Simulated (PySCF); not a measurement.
# C₅H₉NO: NMR shifts, electronic excitations and K edges in gas and solvents, part 2 of 2

PySCF 2.14.0. Atoms count from 0. Earlier steps stand in the parts before.

## (8) K-edge absorption: BHandHLYP/aug-pcX-1+pcseg-1

Job settings and geometry (Å):

```
{"job": {"kind": "xas", "xc": "BHandHLYP", "basis": {"default": "aug-pcX-1", "H": "pcseg-1"}}, "charge": 0, "multiplicity": 1}
C     -1.703224     0.553607     1.533057
C     -1.101839     0.091623     0.432171
C     -1.823887    -0.168772    -0.853401
C      0.361209    -0.232101     0.442784
O      0.983159     0.434126    -0.651950
C      2.280160     0.200188    -0.830221
N      2.957818    -0.561434    -0.082904
H     -1.140645     0.745258     2.451060
H     -2.779106     0.748133     1.555196
H     -1.731709    -1.228371    -1.146691
H     -1.376711     0.422968    -1.667268
H     -2.891007     0.080788    -0.778771
H      0.530067    -1.318927     0.333145
H      0.844564     0.069530     1.384863
H      2.640358     0.764999    -1.707163
H      3.925419    -0.599241    -0.400717
```

With the program's defaults for keys left out, this is: core-valence-separated TDA BHandHLYP/aug-pcX-1 H:pcseg-1, K edges, non-relativistic, gas phase.

The log of the run:

```text
coarse grid: 13160 points
cycle   1  E = -325.5249313310  dE =  1.013e+00  |g| = 6.021e-01  |ddm| = 5.013e+00
cycle   2  E = -325.5296732733  dE = -4.742e-03  |g| = 6.319e-01  |ddm| = 1.196e+00
cycle   3  E = -325.6021653200  dE = -7.249e-02  |g| = 5.936e-02  |ddm| = 5.681e-01
cycle   4  E = -325.6027457682  dE = -5.804e-04  |g| = 3.690e-02  |ddm| = 9.102e-02
cycle   5  E = -325.6030079721  dE = -2.622e-04  |g| = 1.013e-02  |ddm| = 4.360e-02
cycle   6  E = -325.6030276192  dE = -1.965e-05  |g| = 3.500e-03  |ddm| = 1.097e-02
cycle   7  E = -325.6030302902  dE = -2.671e-06  |g| = 6.863e-04  |ddm| = 4.620e-03
final grid: 126592 points
cycle   8  E = -325.6555749276  dE = -8.731e-05  |g| = 3.372e-03  |ddm| = 6.731e-02
cycle   9  E = -325.6555753527  dE = -4.251e-07  |g| = 2.778e-03  |ddm| = 8.055e-03
cycle  10  E = -325.6555768362  dE = -1.483e-06  |g| = 7.448e-04  |ddm| = 2.994e-03
cycle  11  E = -325.6555769207  dE = -8.457e-08  |g| = 2.993e-04  |ddm| = 8.360e-04
cycle  12  E = -325.6555769407  dE = -1.996e-08  |g| = 3.335e-05  |ddm| = 3.249e-04
cycle  13  E = -325.6555769409  dE = -2.341e-10  |g| = 1.885e-05  |ddm| = 5.140e-05
converged SCF energy = -325.6555769409

C K edge
   eV          f      from atoms
  282.657   0.05678   C0
  282.862   0.06487   C1
  284.746   0.07919   C5
  285.421   0.00518   C2
  285.571   0.00683   C2
  285.662   0.00904   C0
  286.222   0.02811   C0
  286.267   0.03142   C2
  286.594   0.00507   C2 C3
  286.597   0.04914   C3 C2
  286.882   0.00025   C1
  286.968   0.00708   C0
  287.013   0.00196   C0
  287.086   0.00259   C2
  287.321   0.00403   C2
  287.416   0.00335   C1
  287.434   0.00580   C2
  287.448   0.00135   C0
  287.529   0.00075   C0
  287.543   0.01407   C3
  287.575   0.00097   C2
  287.626   0.00053   C1
  287.672   0.00045   C1 C0
  287.687   0.00216   C0 C1

N K edge
   eV          f      from atoms
  396.797   0.05276   N6
  399.357   0.01764   N6
  400.924   0.00215   N6
  401.266   0.00433   N6
  401.379   0.00233   N6
  401.680   0.00044   N6
  401.952   0.00337   N6
  402.022   0.00024   N6

O K edge
   eV          f      from atoms
  533.225   0.01985   O4
  534.356   0.02132   O4
  534.967   0.00138   O4
  535.449   0.00456   O4
  535.662   0.00058   O4
  535.876   0.00200   O4
  536.059   0.00383   O4
  536.406   0.00208   O4
```

Wall time 40 s (1 thread of INTEL XEON PLATINUM 8581C at 2.10GHz, shared host); peak memory 1.1 GiB.

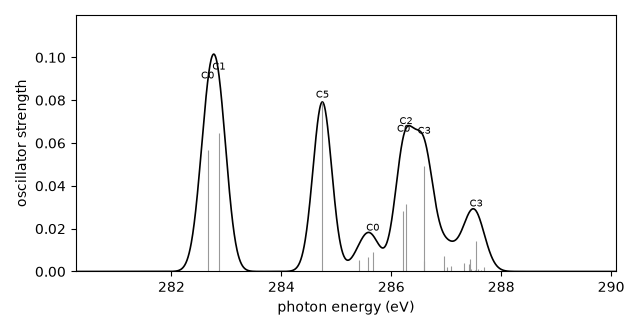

The C K edge. Lines are broadened to a width of 0.40 eV (Gaussian).

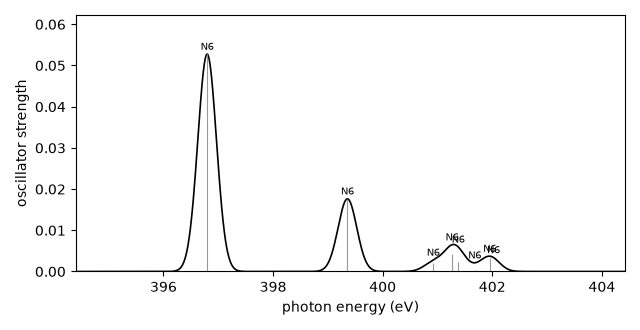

The N K edge. Lines are broadened to a width of 0.40 eV (Gaussian).

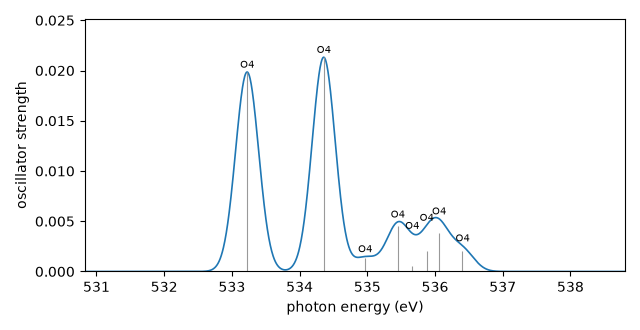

The O K edge. Lines are broadened to a width of 0.40 eV (Gaussian).

## (9) Side by side: NMR shifts

Shifts (ppm) of some atoms, chosen among heavy atoms and hydrogens apart, with basis size and wall time:

```csv
run,C5,C1,C0,H14,H15,O4,N6,functions,time
PBE0/pcSseg-1 in chloroform,167.8,152.6,122.4,7.86,7.65,180.3,252.8,164,20 s
PBE0/pcSseg-1 in dimethylsulfoxide,169.1,153.1,122.9,7.93,7.71,182.3,249.9,164,19 s
```

The continuum's effect on the ground state:

```csv
solvent,ε,polarisation energy (Eh),μ (D)
chloroform,4.71,-0.0074,1.34
dimethylsulfoxide,46.83,-0.0109,1.45
```

## (10) Run by run: electronic excitations

Excitations and ground-state properties, with basis size and wall time:

```csv
run,lowest singlet (eV),brightest (eV),f,gap (eV),α (Å³),μ (D),functions,time
CAM-B3LYP/def2-SVPD,6.46,7.23,0.423,9.95,11.07,1.09,215,44 s
CAM-B3LYP/def2-SVPD in chloroform,6.53,7.04,0.577,9.97,13.52,1.35,215,38 s
CAM-B3LYP/def2-SVPD in dimethylsulfoxide,6.56,7.03,0.586,9.98,14.74,1.48,215,36 s
```

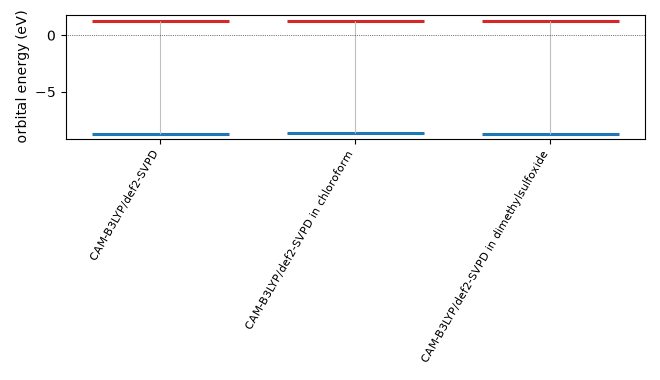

HOMO (blue) and LUMO (red) run by run.

The continuum's effect on the ground state:

```csv
solvent,ε,polarisation energy (Eh),μ (D)
chloroform,4.71,-0.0072,1.35
dimethylsulfoxide,46.83,-0.0107,1.48
```

## (11) Summary of results

What follows sums up all 2 parts.

| quantity | value |
| --- | --- |
| point group | C1 |
| rotational constants (main isotopes) | 6.43, 1.41, 1.25 GHz |
| ¹³C shifts against TMS (PBE0/pcSseg-1, chloroform) | 167.8, 152.6, 122.4, 71.6, 22.5 ppm |
| ¹H shifts against TMS (PBE0/pcSseg-1, chloroform, means over atoms taken as alike) | 7.86, 7.65, 5.42, 5.36, 4.39, 1.98 ppm |
| ¹⁷O shifts against H2O (PBE0/pcSseg-1, chloroform) | 180.3 ppm |
| ¹⁵N shifts against NH3 (PBE0/pcSseg-1, chloroform) | 252.8 ppm |
| lowest singlet (CAM-B3LYP/def2-SVPD) | 6.46 eV (192 nm), f = 0.001 |
| brightest single state of those computed | state 3, 7.23 eV, f = 0.423 |
| C K edge | first line 282.66 eV, strongest 284.75 eV (f = 0.079) |
| N K edge | first line 396.80 eV, strongest 396.80 eV (f = 0.053) |
| O K edge | first line 533.23 eV, strongest 534.36 eV (f = 0.021) |
| range of the shift of N6 | 249.9 to 252.8 ppm |
| range of the lowest singlet | 6.46 to 6.56 eV |

What this shows: Over 8 steps the energy fell by 0.185 eV; of the close pairs, C1–C3 changed most, 1.539 to 1.498 Å. No frequency check was run at this level, so the end point may be a saddle. At PBE0/pcSseg-1: The largest span, 462 ppm, is at N6, where the paramagnetic term is -308 ppm. The first singlet state (HOMO−2→LUMO+2 0.84, HOMO→LUMO+2 0.11) lies at 6.46 eV and is dark; of the 6 states computed, the strongest absorption comes from state 3 at 7.23 eV. At the C edge the strongest single line lifts a 1s electron of C5 into several orbitals, led by LUMO+4 (weight 0.36), 2.1 eV above the first line. At the N edge the strongest single line lifts a 1s electron of N6 into several orbitals, led by LUMO+4 (weight 0.43), and it is the first line. At the O edge the strongest single line lifts a 1s electron of O4 into several orbitals, led by LUMO+2 (weight 0.31), 1.1 eV above the first line. Absolute edge energies from this method are off by several eV; spacings are better. The continuum holds electrostatics alone: no hydrogen bonds to the solvent, and the gas-phase geometry is kept. The lowest singlet runs from 6.46 eV (CAM-B3LYP/def2-SVPD) to 6.56 eV (CAM-B3LYP/def2-SVPD in dimethylsulfoxide), while the orbital gap spans 9.95 to 9.98 eV. The lowest state need not be the same one in every run.

Hardware for the timed runs behind this: one thread of Intel Xeon Platinum 8581C. The machines were shared with other jobs.
